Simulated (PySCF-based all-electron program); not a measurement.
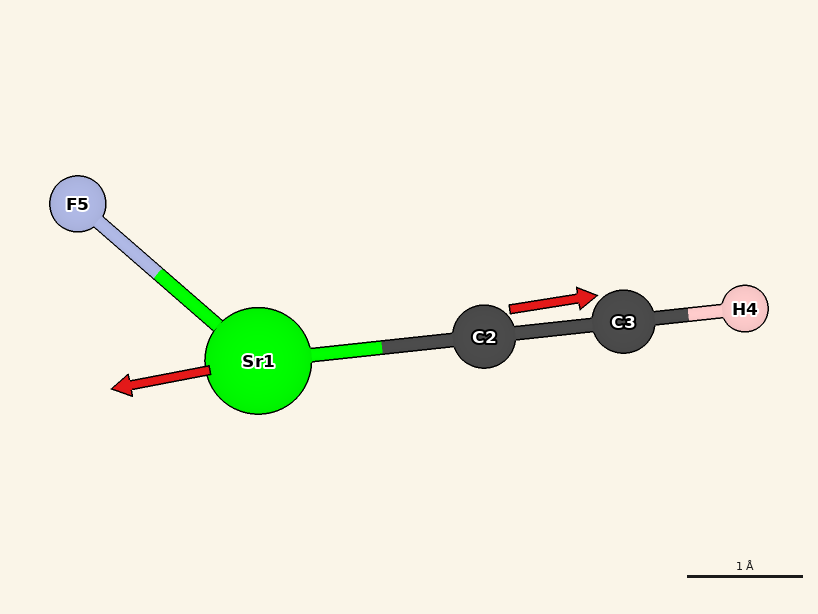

Arrows show the forces on the atoms, 0.1 Å of arrow for 1 eV/Å; forces under a tenth of the largest aren't drawn. Level of theory: PBE, all-electron, scalar-relativistic (Koelling-Harmon), large uncontracted Gaussian sets (PySCF-based all-electron program).

### On which atom is the force largest, and how large is it?

On Sr1: 8.92 eV/Å.

### Along which bond is the force strongest?

Sr1–C2, now 1.984 Å: the forces push its atoms apart, so a first step downhill lengthens it.

List the force components in the frame of the picture (x right, y up, z towards the viewer), in eV/Å.

```
atom     Fx     Fy     Fz
 Sr1  −8.76  −1.68   0.23
  C2   7.81   1.24  −0.15
  C3   0.69   0.02   0.01
  H4   0.32   0.01   0.00
  F5  −0.06   0.40  −0.10
```
